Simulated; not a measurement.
# linear Cd chain: one chain at several levels of theory, part 2 of 3

Wanted: the relaxed geometry and the open channels of the linear Cd chain, by several methods.

DFT PBE, plane waves, PAW; relaxation of a chain's period (the session's first sound run).

So far. Step 2 (The relaxed wire, level PBE, cutoff 420 eV): The cell's length comes to 3.258 Å with no moment. That is +22 % against the start, more than a small adjustment.

**3. The wire at its relaxed period, level PBE, k-mesh 1×1×25**

This step: DFT PBE, plane waves, PAW; channels and complex bands of a perfect chain.

At the relaxed period the Bloch states of the perfect chain are found at each energy: those that move forward count the open channels, and those that decay describe how a disturbance dies away inside the wire itself. An energy step of 0.035 eV is under the 0.039 eV that the program asks for its thermal average at 300 K.

input.yaml reads:

```yaml
crystal:
  lattice:
    - [7.5, 0.0, 0.0]
    - [0.0, 7.5, 0.0]
    - [0.0, 0.0, 3.2581794603]
  atoms:
    - { symbol: Cd, position: [0.5, 0.5, 0.0] }
kpoints:
  mp_grid: { grid: [1, 1, 25] }
  band_path: { path: ["Γ", Z], npoints: 60 }
scf:
  occupations: { method: fermi_dirac, width: 0.05 }
hamiltonian:
  xc: pbe
output:
  transmission:
    e_range: [-2, 2]
    de: 0.035
    kmesh: [1, 1]
    reduced_basis: true
    leads: [[0, 0]]
  dos: { projected: true, e_range: [-6, 4] }
  write_potential: true
  write_density: true
  volumetric_format: npy
  elf: true
```

Run with:

```bash
$ dft run input.yaml --threads 4 --pin off --max-ram 8192MiB --backend cpu --events-out ev --progress --plain --runs-dir out
```

Numbers of over 12 decimals in the logs are rounded to 6 here.

The program printed:

```text
[...]
Crystal: 1 atoms, lattice volume = 183.273 Å³
Basis set: ecut = 420 eV, 3587 PW (Γ)
Bands: 14, of which v1, the nominal top of the filled ones, is band 10 counted from 1 (9 counted from 0)
Symmetry: 16 space group operations
[...]
k-points: 13 of 25
[...]
SCF iter   1: F=—  HF=-8253.831076 eV  |F-HF|=—  |Δ(HF+E_count)|=         —  Δρ=3.56e-4  dr2=2.96e-4  ethr=1.77e-3  ⟨swp⟩=5.1  Hψ=948  notcnv=0
[...]
SCF iter   6: F=-8253.831633 eV  HF=-8253.831633 eV  |F-HF|=4.66e-9  |Δ(HF+E_count)|=   1.55e-7  Δρ=2.14e-6  dr2=1.20e-8  ethr=5.00e-10  ⟨swp⟩=2.0  Hψ=633  notcnv=0
SCF 1 converged in 6 iterations: F = -8253.831633 eV  dr2 = 1.20e-8
[...]
NSCF: frozen V_eff on 61 k-points
transmission: 5 of 30 steps passed
transmission: 10 of 30 steps passed
[...]
transmission: 30 of 30 steps passed
WARN: The output density's exchange-correlation potential varies sharply where the density is thin. Do not read a vacuum level from v_tot or v_xc, or from such a field of the output density. On a cell that repeats whose density bears no net charge and no dipole along the vacuum's axis use v_es (v_loc + v_h of the components); under efield.dipole_correction with no amplitude use v_es + v_field, which holds any externa [...]
Second SCF, for the conductance: iteration 1, dr2 1.711e-7 eV
Second SCF, for the conductance: iteration 2, dr2 5.000e-8 eV
transmission: 5 of 30 steps passed
transmission: 10 of 30 steps passed
[...]
transmission: 30 of 30 steps passed
SCF converged after 6 iterations
Free energy (F): -8253.831633 eV
[...]
Internal energy: -8253.831632 eV  (E = F + TS)
E sigma→0 (E₀):  -8253.831633 eV
Entropy (-TS):   -0.000001 eV (-0.001 meV/atom)
Fermi energy:    -0.987511 eV
[...]
--- Band table (eV; the first three rows and the last of 13) ---
  k-point 0: bands = [... 6 lower, -9.6693, -9.4783, -9.4783, -4.8478, 0.2125, 0.2125, 1.5738, 2.8202]
  k-point 1: bands = [... 6 lower, -9.6687, -9.4830, -9.4830, -4.8262, 0.2383, 0.2383, 1.5959, 2.8424]
  k-point 2: bands = [... 6 lower, -9.6669, -9.4966, -9.4966, -4.7612, 0.3155, 0.3155, 1.6623, 2.9090]
  k-point 12: bands = [... 6 lower, -9.6312, -9.6311, -9.3341, -1.5800, -0.3950, 3.0377, 3.0377, 4.8021]
--- Transmission ---
  basis      : 497 plane waves across, 5 finite elements along
  points     : 1, standing for a mesh of 1 x 1
  filling    : by a second SCF (2 iterations) under fermi_dirac of width 0.025852 eV on a mesh of 1 x 1 x 88, whose Fermi level is -0.993394 eV
  energies   : 115 from -2.000000 to 1.990000 eV about the Fermi level, 0.035000 eV apart; the leads are filled to 0.000000 eV, and channels, transmission and decay are at -0.005000 eV
  crystal 0  : Cd1, at the sites [0, 0], period 3.2582 Å: whole cells are its period
    offset         : up to 0.0000 Å between an atom of the period and one for which it stands
    filled         : 0.0 meV over the level at which it is neutral
    channels       : 0.000000e0 a spin
    conductance    : 1.2681e6 S/m² at 300 K; may be off by some 0.4 % by where its bands' edges are placed, 0.0 % from the distance to neutral
    slowest decay  : 0.0591 /Å at (0.0000, 0.0000)
```

It took 24 s on 4 threads of Arm Neoverse V2, shared host; peak memory 0.46 GiB; 78 s of CPU time.

In the SCF lines HF is the Harris–Foulkes energy and dr2 the Hartree energy of the density residual, in eV; the loop may stop once dr2 is under the threshold and the program's other checks hold. Hψ counts applications of the Hamiltonian.

Numbers from this step:

* channels at the energy nearest the Fermi level, one spin: 0
* conductance of the lead as this run defines it: 9.21e-9 G₀
* slowest decay in the lead at the energy nearest the Fermi level: 0.0591 Å⁻¹
* band gap: 0.9926 eV

Table of open channels of the lead, one spin by energy, zero at the Fermi level:

```csv
energy (eV),"open channels of the lead, one spin"
-2.0000,1
-1.7550,1
-1.5100,1
-1.2650,1
-0.9850,1
-0.7400,1
-0.4950,0
-0.2500,0
-0.0050,0
0.2400,0
0.4850,0
0.7650,1
1.0100,1
1.2550,3
1.5000,3
1.7450,3
```

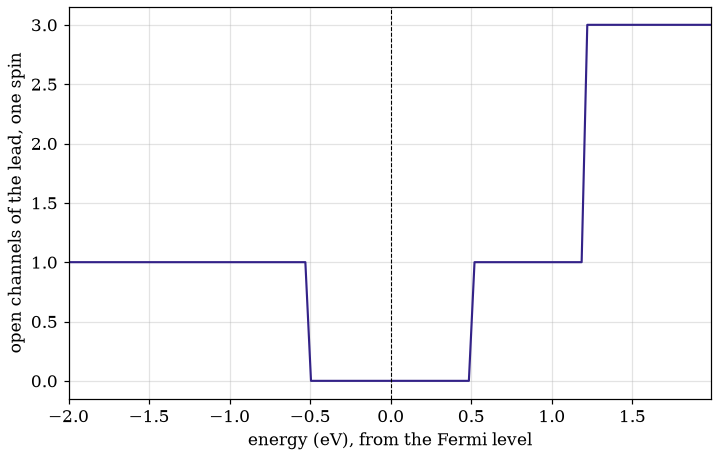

Open channels of the lead, one spin against energy.

The slowest values at each energy, most degenerate partners merged, listed up to 1.5 1/Å. Table of Im kz of the slowest decaying states by energy, zero at the Fermi level:

```csv
energy (eV),decay 1 (Å⁻¹),decay 2 (Å⁻¹),decay 3 (Å⁻¹),decay 4 (Å⁻¹)
-2.000,0.791,1.12,1.26,1.30
-1.510,0.739,1.06,1.20,1.31
-0.985,0.674,0.987,1.14,1.27
-0.495,0.00577,0.602,0.915,1.08
-0.005,0.0591,0.514,0.838,1.01
0.485,0.0117,0.401,0.753,0.947
1.010,0.211,0.650,0.869,1.08
1.500,0.537,0.789,1.03,1.10
```

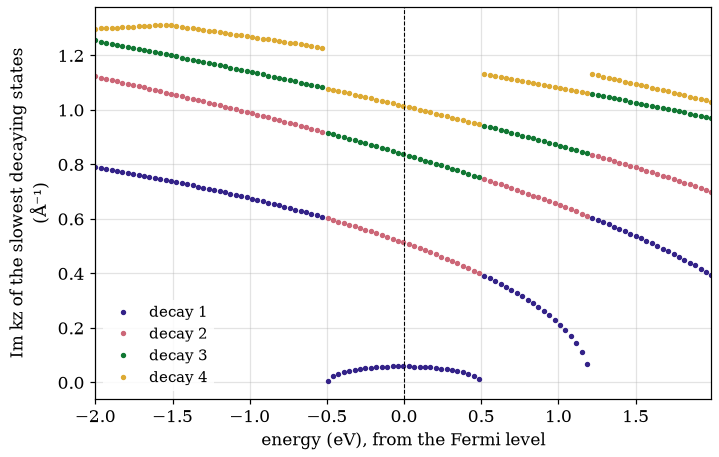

Im kz of the slowest decaying states against energy.

The electronic bands at the labelled points (eV, zero at the Fermi level):

```csv
point,band 10,band 11,band 12,band 13,band 14
Γ,-3.86,1.20,1.20,2.56,3.81
Z,-0.50,0.49,4.06,4.06,6.05
```

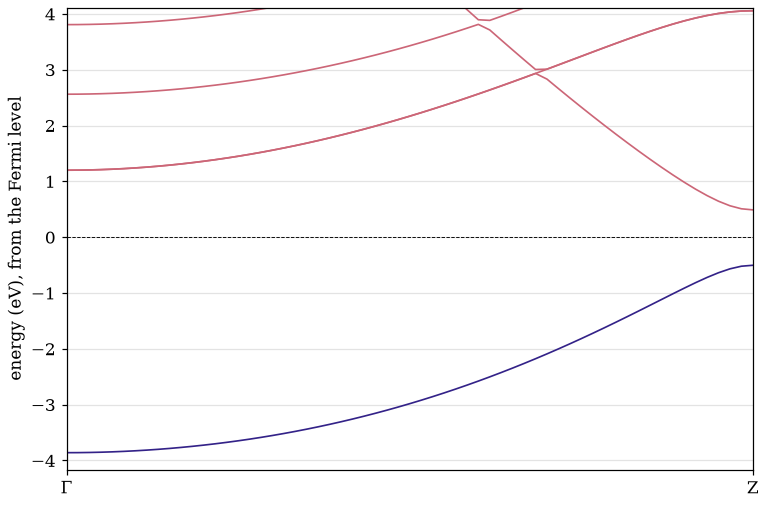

Electronic bands along the path; lines of filled and empty bands in two colours.

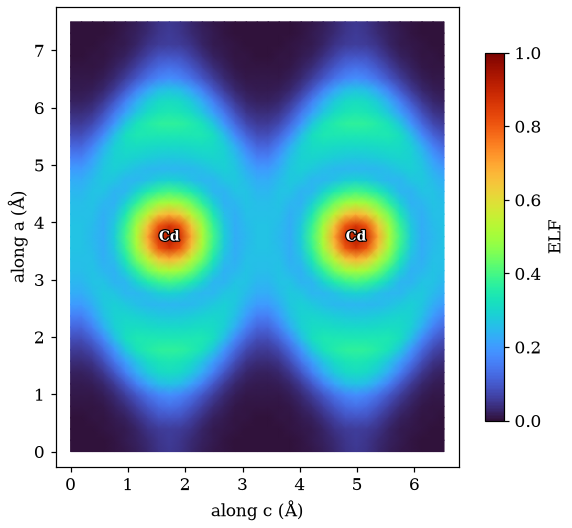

ELF in the ca plane at fractional y = 0.500, with atoms of Cd within 0.2 Å of it. It is the smooth field of the valence electrons, not physical close to the nuclei. The map starts off the cell's origin, so that atoms lie inside it.

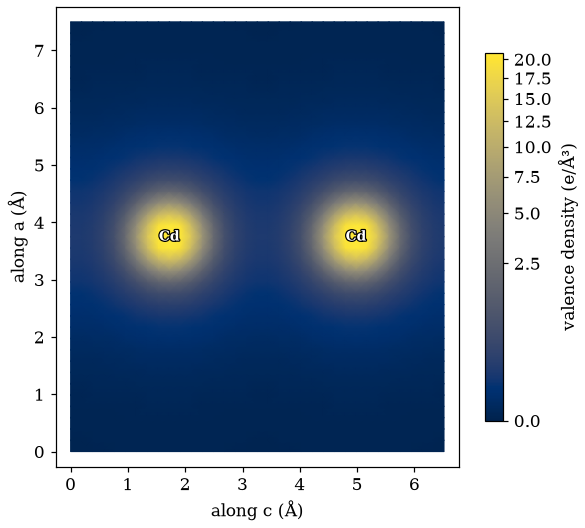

Valence density in the ca plane at fractional y = 0.500, with atoms of Cd within 0.2 Å of it. It is the smooth field of the valence electrons, not physical close to the nuclei. The map starts off the cell's origin, so that atoms lie inside it. The colour scale is stretched toward low values.

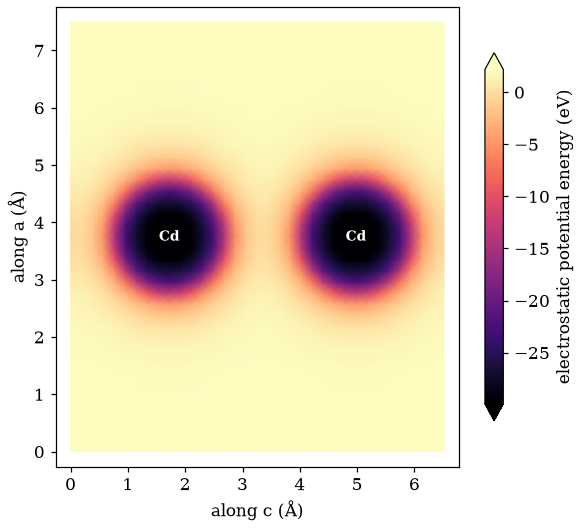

Electrostatic potential energy in the ca plane at fractional y = 0.500, with atoms of Cd within 0.2 Å of it. With pseudopotentials it is smooth inside the atoms' cores, unlike the true potential. The map starts off the cell's origin, so that atoms lie inside it.

By hand: a barrier of this wire, of length L, would pass T ∝ exp(−2κL) at this energy; with κ = 0.0591 Å⁻¹ one decade takes ln 10 / (2κ) = 19.5 Å.

At the computed energy nearest the Fermi level there are 0 channels a spin, and the thermal average gives 9.2e-9 G₀; the gap is 0.99 eV.

**4. Relaxation of atoms and period**

This step: DFT RPBE, plane waves, PAW; relaxation of a chain's period.

The relaxation is repeated under another functional. RPBE strengthens the exchange enhancement and tends to longer, weaker bonds than PBE.

input.yaml reads:

```yaml
crystal:
  lattice:
    - [7.5, 0.0, 0.0]
    - [0.0, 7.5, 0.0]
    - [0.0, 0.0, 2.6784]
  atoms:
    - { symbol: Cd, position: [0.5, 0.5, 0.0], spin: 0.5 }
magnetization:
  spin_polarized: true
kpoints:
  mp_grid: { grid: [1, 1, 30] }
scf:
  occupations: { method: fermi_dirac, width: 0.05 }
hamiltonian:
  xc: rpbe
relax:
  cell: { fix: [a, b, alpha, beta, gamma] }
  max_steps: 60
```

The program printed:

```text
[...]
Crystal: 1 atoms, lattice volume = 150.660 Å³
Basis set: ecut = 420 eV, 3009 PW (Γ), exchange–correlation on 108×108×36 points (8 copies of the dense FFT grid, shifted against one another)
Bands: 15, of which v1, the nominal top of the filled ones, is band 10 counted from 1 (9 counted from 0)
Symmetry: 16 space group operations
[...]
-0.154719       0.000000       0.000000
        0.000000      -0.154719       0.000000
        0.000000       0.000000       0.017528
  P = ⅓ Tr σ = -0.0973 GPa (-0.973 kbar)
--- Relaxed structure (15 steps of the walk, 15 accepted, 3 SCFs on fresh bases) ---
[...]
cell:  # Å, volume = 226.8342 Å³
    - [7.5, 0.0, 0.0]
    - [0.0, 7.5, 0.0]
    - [0.0, 0.0, 4.032607]
  atoms:
    - { symbol: Cd, position: [0.5, 0.5, 0.0] }
[key lines of the parts left out:]
SCF converged after 6 iterations
Magnetization: 0.0000 μB (10.0000 up, 10.0000 down)
Free energy (F): -8262.390849 eV
Fermi energy:    -1.780410 eV
```

Wall time 22 s (4 threads); peak memory 0.47 GiB.

Relaxation path:

```csv
step,energy less that of the first step (eV),largest force component (eV/Å),pressure (GPa),volume (Å³)
1,0.0000,0.0000,0.91,150.66
2,-0.0958,0.0000,0.35,158.00
3,-0.1328,0.0000,0.12,164.31
4,-0.1647,0.0000,0.08,171.85
5,-0.1792,0.0000,-0.11,179.19
6,-0.1793,0.0000,-0.13,179.91
7*,-0.1942,0.0000,0.02,179.91
8,-0.2046,0.0000,-0.02,185.05
9,-0.2144,0.0000,-0.05,192.39
10,-0.2186,0.0000,-0.07,197.53
11,-0.2208,0.0000,-0.11,204.87
12*,-0.2236,0.0000,-0.08,204.87
13,-0.2252,0.0000,-0.09,209.68
14,-0.2268,0.0000,-0.09,217.03
15,-0.2276,0.0000,-0.10,224.37
16,-0.2275,0.0000,-0.11,228.89
17,-0.2276,0.0000,-0.10,226.83
18*,-0.2287,0.0000,-0.10,226.83
```

Relaxation steps marked * repeat the geometry before them on a plane-wave basis chosen anew for their cell, so energy and pressure can jump there.

```csv
cell as run,before,after,change
c (Å),2.678,4.033,+50.6 %
```

Final coordinates:

```
Cd
1.0
     7.50000    0.00000    0.00000
     0.00000    7.50000    0.00000
     0.00000    0.00000    4.03261
Cd
1
Cartesian
  3.7500 3.7500 0.0000
```

The cell's length comes to 4.033 Å, +23.8 % against the first run, with no moment. That is +51 % against the start, more than a small adjustment.

The cell grew by 50.6 % in its periodic edges.

**5. The wire at its relaxed period, level RPBE, k-mesh 1×1×20**

This step: DFT RPBE, plane waves, PAW; channels and complex bands of a perfect chain.

The channels are counted again under RPBE, at the period that it gave.

input.yaml reads:

```yaml
crystal:
  lattice:
    - [7.5, 0.0, 0.0]
    - [0.0, 7.5, 0.0]
    - [0.0, 0.0, 4.0326072272]
  atoms:
    - { symbol: Cd, position: [0.5, 0.5, 0.0] }
kpoints:
  mp_grid: { grid: [1, 1, 20] }
  band_path: { path: ["Γ", Z], npoints: 60 }
scf:
  occupations: { method: fermi_dirac, width: 0.05 }
hamiltonian:
  xc: rpbe
output:
  transmission:
    e_range: [-2, 2]
    de: 0.035
    kmesh: [1, 1]
    reduced_basis: true
    leads: [[0, 0]]
  dos: { projected: true, e_range: [-6, 4] }
```

The program printed:

```text
[...]
Crystal: 1 atoms, lattice volume = 226.834 Å³
Basis set: ecut = 420 eV, 4445 PW (Γ)
Bands: 14, of which v1, the nominal top of the filled ones, is band 10 counted from 1 (9 counted from 0)
Symmetry: 16 space group operations
[...]
k-points: 11 of 20
[...]
k-point 10: bands = [... 6 lower, -10.0039, -10.0038, -9.9353, -3.0715, -0.5031, 1.7621, 1.7621, 3.2669]
--- Transmission ---
  basis      : 497 plane waves across, 5 finite elements along
  points     : 1, standing for a mesh of 1 x 1
[...]
crystal 0  : Cd1, at the sites [0, 0], period 4.0326 Å: whole cells are its period
[...]
filled         : 0.0 meV under the level at which it is neutral
    channels       : 0.000000e0 a spin
[...]
slowest decay  : 0.1975 /Å at (0.0000, 0.0000)
[key lines of the parts left out:]
SCF converged after 7 iterations
Free energy (F): -8262.390891 eV
Fermi energy:    -1.781169 eV
```

The job ended after 18 s (4 threads; peak memory 0.43 GiB; 60 s of CPU time).

Table of open channels of the lead, one spin by energy, zero at the Fermi level:

```csv
energy (eV),"open channels of the lead, one spin"
-2.0000,1
-1.7550,1
-1.5100,1
-1.2650,0
-0.9850,0
-0.7400,0
-0.4950,0
-0.2500,0
-0.0050,0
0.2400,0
0.4850,0
0.7650,0
1.0100,0
1.2550,0
1.5000,1
1.7450,1
```

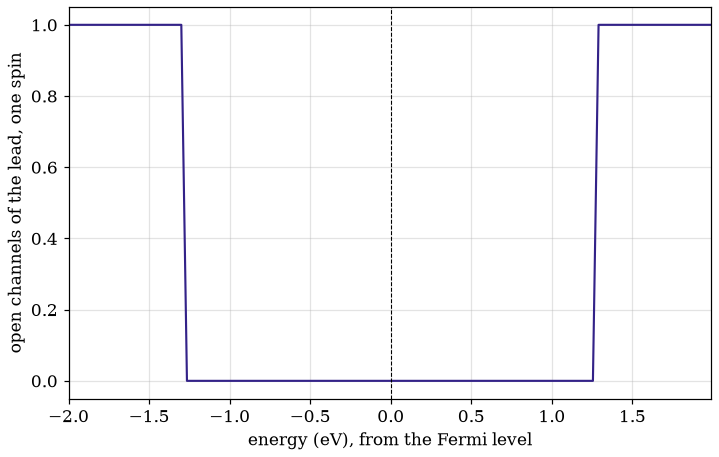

Open channels of the lead, one spin against energy.

At the computed energy nearest the Fermi level there are 0 channels a spin, and the thermal average gives 5.4e-22 G₀; the gap is 2.57 eV.

**6. The relaxed wire**

This step: DFT LDA, plane waves, PAW; relaxation of a chain's period.

The relaxation is repeated under another functional. LDA has no gradient terms and tends to overbind, so it marks the short end of the likely bond lengths.

input.yaml reads:

```yaml
crystal:
  lattice:
    - [7.5, 0.0, 0.0]
    - [0.0, 7.5, 0.0]
    - [0.0, 0.0, 2.6784]
  atoms:
    - { symbol: Cd, position: [0.5, 0.5, 0.0], spin: 0.5 }
magnetization:
  spin_polarized: true
kpoints:
  mp_grid: { grid: [1, 1, 30] }
scf:
  occupations: { method: fermi_dirac, width: 0.05 }
hamiltonian:
  xc: lda
relax:
  cell: { fix: [a, b, alpha, beta, gamma] }
  max_steps: 60
```

The program printed:

```text
[...]
Crystal: 1 atoms, lattice volume = 150.660 Å³
Basis set: ecut = 420 eV, 3009 PW (Γ)
Bands: 15, of which v1, the nominal top of the filled ones, is band 10 counted from 1 (9 counted from 0)
Symmetry: 16 space group operations
[...]
k-points: 16 of 30
[...]
Starting moments: Σ|m| = 0.5 μB on 1 of 1 site
[...]
-0.128455       0.000000       0.000000
        0.000000      -0.128455       0.000000
        0.000000       0.000000       0.007741
  P = ⅓ Tr σ = -0.0831 GPa (-0.831 kbar)
--- Relaxed structure (4 steps of the walk, 4 accepted, 1 SCFs on fresh bases) ---
[...]
cell:  # Å, volume = 156.1050 Å³
    - [7.5, 0.0, 0.0]
    - [0.0, 7.5, 0.0]
    - [0.0, 0.0, 2.775199]
  atoms:
    - { symbol: Cd, position: [0.5, 0.5, 0.0] }
[key lines of the parts left out:]
SCF converged after 5 iterations
Magnetization: -0.0000 μB (10.0000 up, 10.0000 down)
Free energy (F): -8116.725978 eV
Fermi energy:    -0.230487 eV
```

The job ended after 5.5 s (4 threads; peak memory 0.36 GiB).

Relaxation path:

```csv
step,energy less that of the first step (eV),largest force component (eV/Å),pressure (GPa),volume (Å³)
1,0.0000,0.0000,0.26,150.66
2,-0.0118,0.0000,0.08,153.29
3,-0.0157,0.0000,-0.06,155.60
4,-0.0158,0.0000,-0.08,156.10
5*,-0.0159,0.0000,-0.08,156.10
```

Relaxation steps marked * repeat the geometry before them on a plane-wave basis chosen anew for their cell, so energy and pressure can jump there.

```csv
cell as run,before,after,change
c (Å),2.678,2.775,+3.6 %
```

Final coordinates:

```xyz
1
Lattice="7.5000 0.0000 0.0000 0.0000 7.5000 0.0000 0.0000 0.0000 2.7752" Properties=species:S:1:pos:R:3
Cd    3.7500    3.7500    0.0000
```

The cell's length comes to 2.775 Å, -14.8 % against the first run, with no moment.

The cell grew by 3.6 % in its periodic edges.

**7. Bands of the perfect wire, level LDA, k-mesh 1×1×29**

This step: DFT LDA, plane waves, PAW; channels and complex bands of a perfect chain.

The channels are counted again under LDA, at the period that it gave.

input.yaml reads:

```yaml
crystal:
  lattice:
    - [7.5, 0.0, 0.0]
    - [0.0, 7.5, 0.0]
    - [0.0, 0.0, 2.7751992616]
  atoms:
    - { symbol: Cd, position: [0.5, 0.5, 0.0] }
kpoints:
  mp_grid: { grid: [1, 1, 29] }
  band_path: { path: ["Γ", Z], npoints: 60 }
scf:
  occupations: { method: fermi_dirac, width: 0.05 }
hamiltonian:
  xc: lda
output:
  transmission:
    e_range: [-2, 2]
    de: 0.035
    kmesh: [1, 1]
    reduced_basis: true
    leads: [[0, 0]]
  dos: { projected: true, e_range: [-6, 4] }
```

The program printed:

```text
[...]
Crystal: 1 atoms, lattice volume = 156.105 Å³
Basis set: ecut = 420 eV, 3105 PW (Γ)
Bands: 14, of which v1, the nominal top of the filled ones, is band 10 counted from 1 (9 counted from 0)
Symmetry: 16 space group operations
[...]
k-points: 15 of 29
[...]
k-point 14: bands = [... 6 lower, -9.4739, -9.4738, -8.7719, -0.4572, 0.5413, 4.3131, 4.3131, 6.2915]
--- Transmission ---
  basis      : 497 plane waves across, 4 finite elements along
  points     : 1, standing for a mesh of 1 x 1
[...]
crystal 0  : Cd1, at the sites [0, 0], period 2.7752 Å: whole cells are its period
[...]
filled         : 0.0 meV over the level at which it is neutral
    channels       : 0.000000e0 a spin
[...]
slowest decay  : 0.0165 /Å at (0.0000, 0.0000)
[key lines of the parts left out:]
SCF converged after 6 iterations
Free energy (F): -8116.726691 eV
Fermi energy:    -0.287626 eV
```

Elapsed: 22 s, on 4 threads; peak memory 0.47 GiB.

Table of open channels of the lead, one spin by energy, zero at the Fermi level:

```csv
energy (eV),"open channels of the lead, one spin"
-2.000,1
-1.790,1
-1.615,1
-1.405,1
-1.195,1
-0.985,1
-0.810,1
-0.600,1
-0.390,1
-0.215,1
-0.005,0
0.205,2
0.415,2
0.590,3
0.800,3
1.010,3
1.185,3
1.395,3
1.605,3
1.815,3
```

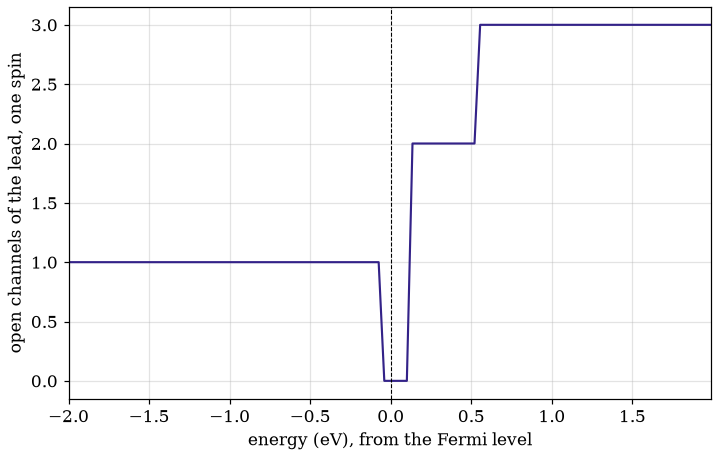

Open channels of the lead, one spin against energy.

At the computed energy nearest the Fermi level there are 0 channels a spin, and the thermal average gives 0.112 G₀.

[end of part 2 of 3]

[Logs are printed without paths, hosts, clocks, repeated set-up lines and the standing remarks that a program may print on its own settings, such as how far it seeks lower states.]

[Hosts, paths, dates, database ids (printed as entryN), source tags and the programs' standing remarks are cut or masked in the printed files.]
